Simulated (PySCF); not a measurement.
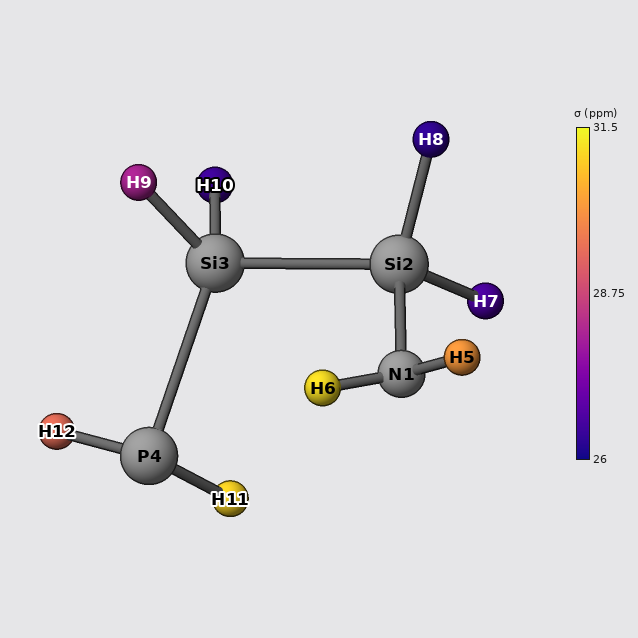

Atoms are coloured by their isotropic NMR shieldings (H only, the others grey). Geometry: a frame of a GFN2-xTB molecular-dynamics simulation, not a minimum. Method: GIAO PBE0/pcSseg-1 NMR shielding, non-relativistic, gas phase (PySCF 2.14.0).

Which H atom is the most shielded (lowest chemical shift)?

H6 (31.16 ppm).

Which H atom is the least shielded (highest chemical shift)?

H8 (26.38 ppm).

How wide is the range of H shifts?

4.78 ppm.

List the isotropic NMR shieldings of the H atoms.

```tsv
atom	σ (ppm)
H5	30.20
H6	31.16
H7	26.69
H8	26.38
H9	28.13
H10	26.55
H11	31.03
H12	29.49
```

Time and hardware: the PBE0/pcSseg-1 NMR shielding run behind this (12 atoms in its input) needed 30 s of wall time on one thread (processor not recorded).
